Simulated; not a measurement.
Single-point calculation of Pb2Si

Pb2Si (Fm-3m, 3 atoms in the cell), computed with DFT, PBE, plane waves, PAW, no spin polarisation.

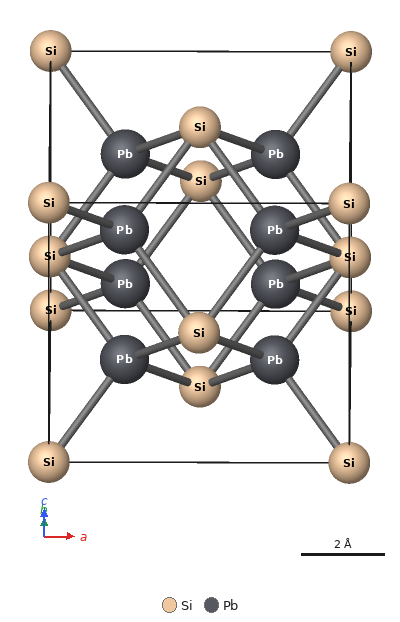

The structure (ball-and-stick view of the cell 4 times as large as that of the calculation, set on its symmetry axes, seen at an oblique angle). An atom can appear more than once, as a periodic image. Near neighbours in the periodic cell (some may lie outside the picture): Si has 8 Pb at 3.17 Å; Pb has 4 Si at 3.17 Å.

**Input**
```yaml
crystal:
  lattice:
    - [0.0, 3.6595, 3.6595]
    - [3.6595, 0.0, 3.6595]
    - [3.6595, 3.6595, 0.0]
  atoms:
    - { symbol: Si, position: [0.0, 0.0, 0.0] }
    - { symbol: Pb, position: [0.25, 0.25, 0.25] }
    - { symbol: Pb, position: [0.75, 0.75, 0.75] }
basis:
  ecutwfc: 420
kpoints:
  mp_grid: { grid: [10, 10, 10] }
hamiltonian:
  xc: pbe
scf:
  occupations: { method: fermi_dirac, width: 0.15 }
  convergence: { dr2_threshold: 0.0001 }
output:
  forces: true
  eigenvalues: true
  stress: true
```

Run as:
```bash
dft run input.yaml --threads 1 --pin off --max-ram 1228MiB --backend cpu --events-out ev --progress --plain --runs-dir out
```

**Log**
```
Warning: scf.convergence.dr2_threshold = 1e-4 eV is looser than this run's default, which is 1e-7 eV or tighter. The error in the forces grows as the threshold's square root, so leave the key out unless less accurate forces are enough
Warning: output.stress: scf.convergence.dr2_threshold = 1e-4 eV is looser than the 3e-10 eV advised for a printed stress (1e-10 eV for each atom of the cell: 3). What an SCF threshold leaves in a stress goes as its square root, and in the free energy as the threshold itself, and one threshold admits the most on a small cell: of the crystals measured, under no hybrid functional and no lock of the moments, on runs that ended without the residual-converged pass, on stresses that held no estimate of that error, the worst erred by over 100 MPa in a component at 1e-7 eV an atom and by under 5 at 1e-10. Set scf.convergence.dr2_threshold to 3e-10 eV or tighter. The threshold is an SCF's pass mark: one that does not reach it within its budget of iterations ends unconverged, or closes short of it on a stop that the run arms, and scf.convergence.dr2_threshold's page says what that costs each kind of run
band count auto-derived: 21 (N_el = 32.0; filled up to band 16; 20 by the electrons, moments and atoms)
Engine: dft, x86_64-unknown-linux-gnu
Pseudopotentials: kind: paw
Pseudopotential: Si, paw, valence charge 4, recommended cutoff 420 eV (normal), Si.paw
Pseudopotential: Pb, paw, valence charge 14, recommended cutoff 420 eV (normal), Pb.paw
Functional definition: PBE
  parameter kappa = 0.804
  parameter beta = 0.06672455060314922
  exchange = pbe_x(kappa = kappa, mu = beta*pi^2/3)
  correlation = pbe_c(beta = beta)
Crystal: 3 atoms, lattice volume = 98.016 Å³
Basis set: ecut = 420 eV, 1917 PW (Γ), exchange–correlation on 72×72×72 points (8 copies of the dense FFT grid, shifted against one another)
Bands: 21, of which v1, the nominal top of the filled ones, is band 16 counted from 1 (15 counted from 0)
Symmetry: 48 space group operations
Space group: Fm-3m (ITA 225), of the structure as read, at distance tolerance 4.6e-5 Å
k-points: 47 of 1000
Non-local potential: Si, projectors of the file, l = 0: 2, l = 1: 2, l = 2: 2
Non-local potential: Pb, projectors of the file, l = 0: 2, l = 1: 2, l = 2: 2, l = 3: 2
PAW form: soft (Blöchl's): semilocal exchange-correlation on the pseudo side does not see the compensation charge
PAW one-centre angular grid: Si, 110 points (default); XC on 64 Gauss nodes
PAW one-centre angular grid: Pb, 590 points (default); XC on 64 Gauss nodes
Initial density: superposition of atomic densities (neutral atoms: chi_scale 0, normalization atom), corrected by the library's trained network
Initial wavefunctions: pseudopotential atomic-orbital guess
Functional: x = pbe(κ = 0.804, μ = 0.2195149727645171), c = pbe(β = 0.06672455060314922)
SCF iter   1: F=—  HF=-24447.652604 eV  |F-HF|=—  |Δ(HF+E_count)|=         —  Δρ=1.50e-3  dr2=4.58e-3  ethr=1.77e-3  ⟨swp⟩=6.1  Hψ=4833  notcnv=0
preconditioner: auto → LDOS  [metal: Δε(μ)=0.047 eV  Ē_g=14.915 eV  σ=0.150 eV  W_gap=0.08  n_scr=14 (ndim 8)  ℏωp=21.2 eV  f_vac=0.032  D(μ)=1.26/eV (n_scr^D=8)  β→1.0]
SCF iter   2: F=—  HF=-24447.650008 eV  |F-HF|=—  |Δ(HF+E_count)|=   2.60e-3  Δρ=6.29e-4  dr2=3.77e-4  ethr=1.43e-5  ⟨swp⟩=2.2  Hψ=2108  notcnv=0
SCF iter   3: F=—  HF=-24447.649876 eV  |F-HF|=—  |Δ(HF+E_count)|=   1.32e-4  Δρ=2.00e-4  dr2=3.16e-5  ethr=1.18e-6  ⟨swp⟩=2.0  Hψ=1759  notcnv=0
iter 4 did not close the SCF: its close was put off for the readings that it lacked (scf_convergence_deferred on its scf_iter line)
SCF iter   4: F=-24447.649864 eV  HF=-24447.649864 eV  |F-HF|=6.05e-7  |Δ(HF+E_count)|=   1.20e-5  Δρ=2.83e-5  dr2=6.83e-7  ethr=9.88e-8  ⟨swp⟩=2.0  Hψ=1661  notcnv=0
iter 5 did not close the SCF: its close was put off for the readings that it lacked (scf_convergence_deferred on its scf_iter line)
SCF iter   5: F=-24447.649865 eV  HF=-24447.649865 eV  |F-HF|=1.76e-8  |Δ(HF+E_count)|=   7.64e-7  Δρ=6.00e-6  dr2=3.42e-8  ethr=2.13e-9  ⟨swp⟩=3.0  Hψ=1818  notcnv=0
SCF iter   6: F=-24447.649865 eV  HF=-24447.649865 eV  |F-HF|=1.02e-10  |Δ(HF+E_count)|=   4.44e-9  Δρ=6.12e-7  dr2=4.27e-10  ethr=1.07e-10  ⟨swp⟩=2.0  Hψ=3875  notcnv=0
SCF 1 converged in 6 iterations: F = -24447.649865 eV  dr2 = 4.27e-10
  greatest PAW one-centre occupation: 0.979 electrons in one spin orbital (limit 2), on the Pb atom at site 2 (counted from 0), in its partial waves of l = 2
```

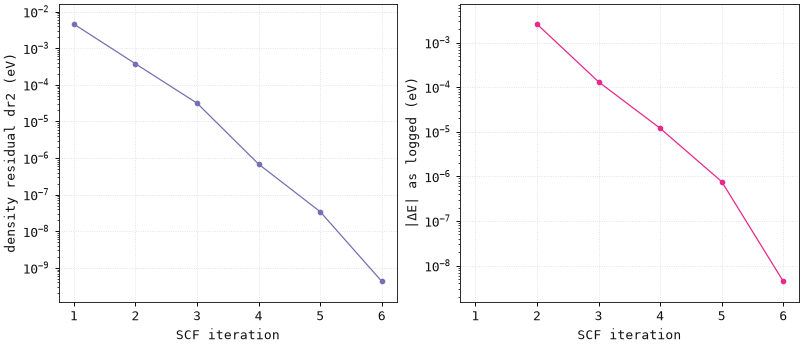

Convergence of the self-consistent field: density residual dr2 and size of the energy change against the SCF iteration. The residual falls at every step.

```
SCF converged after 6 iterations
Free energy (F): -24447.649865 eV
Harris-Foulkes:  -24447.649865 eV  (|F-HF|=1.02e-10)
Internal energy: -24447.552988 eV  (E = F + TS)
E sigma→0 (E₀):  -24447.601426 eV
Entropy (-TS):   -0.096877 eV (-32.292 meV/atom)
Fermi energy:    7.456687 eV
--- Per-component energies (eV) ---
  E_band       = -157.484663
  E_kinetic    = 611.124533
  E_local      = -2544.608821  (includes V_loc(G=0)·N_el)
  E_nonlocal   = 724.986457
  E_hartree    = 1014.498556
  E_xc         = -493.986299
  E_vxc        = -307.853860  (∫ρ·V_xc dr)
  E_paw        = -21322.475552  (= ΣΔE_a)
  E_vpaw       = -670.129504  (= ΣTr[D̂ρ^β])
  E_aug_tail   = 0.000104  (compensation charges beyond the density's cutoff)
  E_ewald      = -2437.091967
  E_smearing   = -0.096877  (= −TS)
  E_closure    = 0.000000  (closes the sum)
  Σ components = -24447.649865   (vs F -24447.649865, Δ=0.00e0)
--- Forces (eV/Å), atoms counted from 1 ---
  atom   1  Si    -0.00000000     0.00000000     0.00000000
  atom   2  Pb    -0.00000000     0.00000000    -0.00000000
  atom   3  Pb     0.00000000    -0.00000000     0.00000000
  max |Σ_I F_I| component: 2.78e-17 eV/Å
--- Stress (GPa, compression-positive) ---
       -2.876467      -0.000000      -0.000000
       -0.000000      -2.876467      -0.000000
       -0.000000      -0.000000      -2.876467
  P = ⅓ Tr σ = -2.8765 GPa (-28.765 kbar)
--- Band table (eV; the first three rows and the last of 47) ---
  k-point 0: bands = ["-9.6151", "-9.6151", "-9.5456", "-9.5456", "-9.5456", "-9.4271", "-9.4271", "-9.4271", "-9.3481", "-9.3481", "-3.4505", "1.2193", "3.4291", "6.7369", "6.7369", "6.7369", "6.8345", "6.8345", "6.8345", "11.1520", "11.1520"]
  k-point 1: bands = ["-9.6088", "-9.6088", "-9.5432", "-9.5423", "-9.5423", "-9.4298", "-9.4296", "-9.4296", "-9.3549", "-9.3549", "-3.3720", "1.0731", "3.2147", "6.2294", "6.3866", "6.3866", "7.2118", "7.2118", "7.8558", "10.8755", "10.9301"]
  k-point 2: bands = ["-9.5906", "-9.5906", "-9.5360", "-9.5329", "-9.5329", "-9.4378", "-9.4370", "-9.4370", "-9.3745", "-9.3745", "-3.1382", "0.6497", "2.7319", "6.0730", "6.0730", "6.2538", "7.5445", "7.5445", "9.0227", "10.6896", "10.7234"]
  k-point 46: bands = ["-9.5689", "-9.5458", "-9.5381", "-9.5079", "-9.4793", "-9.4769", "-9.4565", "-9.4398", "-9.4297", "-9.3969", "-1.1404", "-0.7232", "0.1115", "3.8737", "5.8455", "7.2998", "7.7882", "9.8713", "11.5030", "11.7617", "11.8429"]
```

**Summary**

```csv
quantity,value
outcome,converged
space group (tolerance 0.01 Å),Fm-3m (225)
electrons treated,32
free energy,−24447.6499 eV
Fermi energy,7.457 eV
gap on the k-point mesh,none (metallic)
pressure,−2.88 GPa
largest force (length of the vector),under 0.001 eV/Å
hardware,"1 thread of Intel Xeon (Emerald Rapids), 144 GiB of memory available, shared host"
wall time,3.1 s
peak memory,0.43 GiB
```

Settings chosen away from the usual ones: scf.convergence.dr2_threshold set to 0.0001. These settings are looser than, or depart from, a standard set-up, so the numbers are not reference values for this system. The program warns: the SCF threshold is loose for the printed forces; the SCF threshold is looser than advised for the printed stress. Spin–orbit coupling is left out, which matters for Pb.
